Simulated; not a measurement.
# Where the states of liquid Si₀.₈Ge₀.₂ at 2700 K lie

Liquid Si₀.₈Ge₀.₂ at 2700 K. The cell, 132 atoms, is a snapshot of molecular dynamics with a classical force field. Computed with r²SCAN (a plane-wave cutoff of 500 eV and the Γ point alone). The curves show what each element contributes.

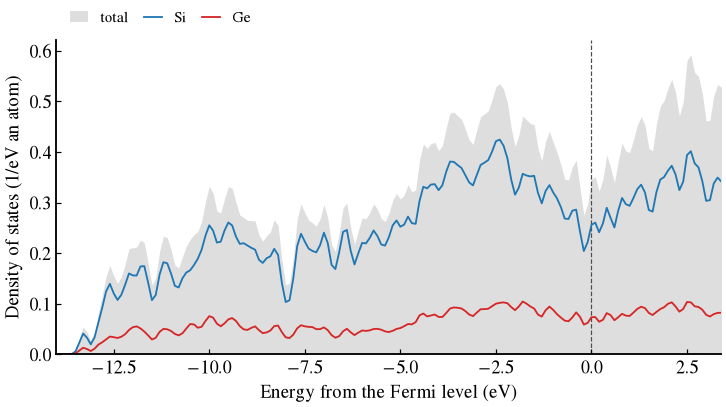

There is no gap: within half an eV of the Fermi level the cell has 0.34 states per eV and atom on average, mostly Si p (about 65 %), then Ge p (20 %) and Si s (15 %).

The run (SCF and DOS, r2SCAN, Si53Ge13, 132 atoms, k-mesh 1×1×1, cutoff 500 eV) took 91 s on 8 threads of Arm Neoverse V2, shared host.
